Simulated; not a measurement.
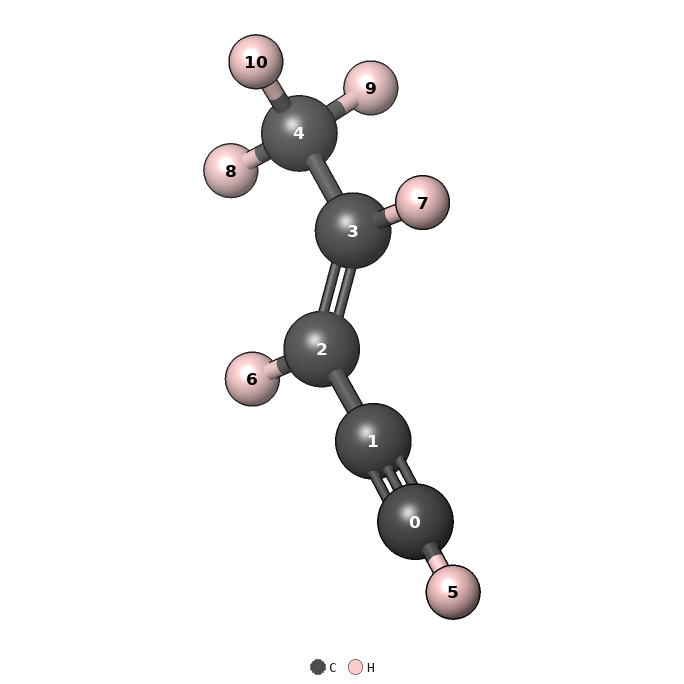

The structure as it stands in the input. Atoms are numbered from 0, in the order of the input.

The calculation was set up as follows.

```yaml
crystal:
  periodic: [false, false, false]
  atoms:
    - {symbol: C, position_ang: [-1.516628, 1.700609, 2.003587]}
    - {symbol: C, position_ang: [-0.739073, 1.143657, 1.272885]}
    - {symbol: C, position_ang: [0.204165, 0.511034, 0.426213]}
    - {symbol: C, position_ang: [-0.092941, -0.483083, -0.413910]}
    - {symbol: C, position_ang: [0.889722, -1.151134, -1.304637]}
    - {symbol: H, position_ang: [-2.210531, 2.187700, 2.646432]}
    - {symbol: H, position_ang: [1.227176, 0.877249, 0.483827]}
    - {symbol: H, position_ang: [-1.121018, -0.834012, -0.455980]}
    - {symbol: H, position_ang: [1.889710, -0.729494, -1.189396]}
    - {symbol: H, position_ang: [0.593570, -1.055241, -2.354292]}
    - {symbol: H, position_ang: [0.941150, -2.224286, -1.094028]}
basis:
  gaussian: {orbitals: "6-31G*"}
magnetization: {spin_polarized: true, initial_magnetization: 0}
hamiltonian: {xc: {name: r2SCAN}, dispersion: d3bj}
md: {timestep: 1 fs, n_steps: 30, ensemble: nvt_nose_hoover, temperature: 700, initial_velocities: maxwell_boltzmann, seed: 287}
```

It was started with:

```sh
dft run in.yaml --threads 2 --pin off --events-out ev --progress --plain --max-ram 4352MiB
```

What the program printed (its end):

```
mean field -5276.45949451 eV, -193.9063099105 hartree, gradient 1.1e-5 eV, S^2 0.000000; 0 other end points of the search recorded, 0 dependent functions left out
the calculation of the forces begins
reference -5276.45950205 eV, -193.9063101875 hartree; 18, 18 occupied and 69, 69 virtual orbitals, 1083 factors
1083 factors; their error is unknown
mean field -5276.45949451 eV, -193.9063099105 hartree, gradient 2.0e-5 eV, S^2 0.000000; 2 other end points of the search recorded, 0 dependent functions left out
the calculation of the forces begins
reference -5276.45950205 eV, -193.9063101874 hartree; 18, 18 occupied and 69, 69 virtual orbitals, 1083 factors
md step    30: t =    30.00 fs  T =   424.8 K  F+E_penalty+E_count = -5276.51582932 eV  E_kin = 0.494163 eV  conserved = -5276.03755019 eV  (48 SCF iters, 3 dispersion substeps)
Total energy: -5276.51583686 eV, -193.9083804536 hartree
Atom 0 at    -1.443473     1.790750     2.095434 Å, force    -0.208730     0.006059     0.398727 eV/Å
Atom 1 at    -0.847472     1.126785     1.261807 Å, force    -0.575361     0.168837     0.159936 eV/Å
Atom 2 at     0.069386     0.525096     0.367968 Å, force    -0.278166    -0.440300     0.253989 eV/Å
Atom 3 at    -0.038708    -0.545034    -0.438225 Å, force    -0.497393     0.476961     0.694326 eV/Å
Atom 4 at     0.981488    -1.180699    -1.316396 Å, force     0.053158     1.520638     0.143474 eV/Å
Atom 5 at    -1.956449     2.288812     2.917811 Å, force     0.293256    -0.362414    -0.718241 eV/Å
Atom 6 at     1.003345     0.979117     0.505374 Å, force     1.847273     0.668464    -0.121474 eV/Å
Atom 7 at    -1.037697    -0.944035    -0.474946 Å, force    -0.451454    -0.534906    -0.283304 eV/Å
Atom 8 at     2.042602    -1.090744    -1.040621 Å, force    -0.284348     0.369410     0.091506 eV/Å
Atom 9 at     0.803042    -0.764280    -2.307407 Å, force     0.380891     0.094992    -0.489599 eV/Å
Atom 10 at     0.751481    -2.197084    -1.402192 Å, force    -0.279127    -1.967741    -0.129339 eV/Å
Dipole moment:     0.124332    -0.149947    -0.134158 e Å
```

The run converged.

The run behind this (11 atoms in its input) took 42 s of wall time on 2 threads of AMD EPYC 9R45. The host was shared, so the time is rough. The program was a development build.
